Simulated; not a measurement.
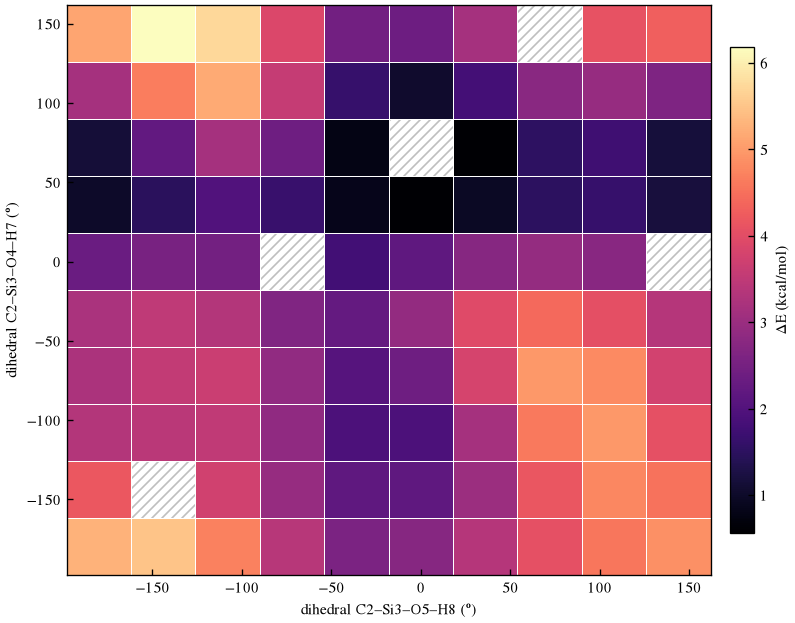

Energy landscape of C₂H₃O₂Si, SMILES [C]#C[SiH](O)O, spin multiplicity 2. The first coordinate is: dihedral C2–Si3–O5–H8; the second: dihedral C2–Si3–O4–H7. Nothing is relaxed (all other coordinates rigid). The scan uses a 10 × 10 grid. At 5 points there is no value. Points are written as (first, second). All energies are given in kcal/mol relative to the relaxed molecule at the same level. Computed with an electronic-structure code, UKS PBE-D4/def2-SVP.

The picture shows one coloured cell a grid point, hatched blanks where no value was computed. 

### Summarise what can be read from the map.

The lowest grid point is at (0°, 36°), 0.56 kcal/mol from the relaxed molecule at the same level. Some other grid points that lie below all their computed neighbours, which need not make them true minima: (−180°, 36°) (0.43 kcal/mol higher); (−36°, −108°) (1.34 kcal/mol higher). The highest grid point, (−144°, 144°), lies 5.62 kcal/mol above the lowest.

The input of one point:

```yaml
crystal:
  periodic: [false, false, false]
  atoms:
    - { symbol: C, position_ang: [1.143746, -1.867677, 1.581088] }
    - { symbol: C, position_ang: [0.685602, -0.842189, 1.043395] }
    - { symbol: Si, position_ang: [-0.308413, 0.421561, 0.123878] }
    - { symbol: O, position_ang: [0.706023, 1.55751, -0.554958] }
    - { symbol: O, position_ang: [-1.201514, -0.394578, -1.02863] }
    - { symbol: H, position_ang: [-1.175006, 1.197524, 1.051272] }
    - { symbol: H, position_ang: [1.558893, 1.223239, -0.886198] }
    - { symbol: H, position_ang: [-1.064485, -1.358307, -1.033893] }
magnetization:
  spin_polarized: true
  initial_magnetization: 1
basis:
  gaussian: { orbitals: def2-SVP }
hamiltonian:
  xc: pbe
  dispersion: d4
output:
  forces: true
```

Each point was launched as `dft run input.yaml --threads 1 --pin off --max-ram 2560MiB --backend cpu --events-out ev --progress --plain --runs-dir out`. The whole map (95 points run) took 19 min on 1 thread of Arm Neoverse V1, with other jobs on the host.
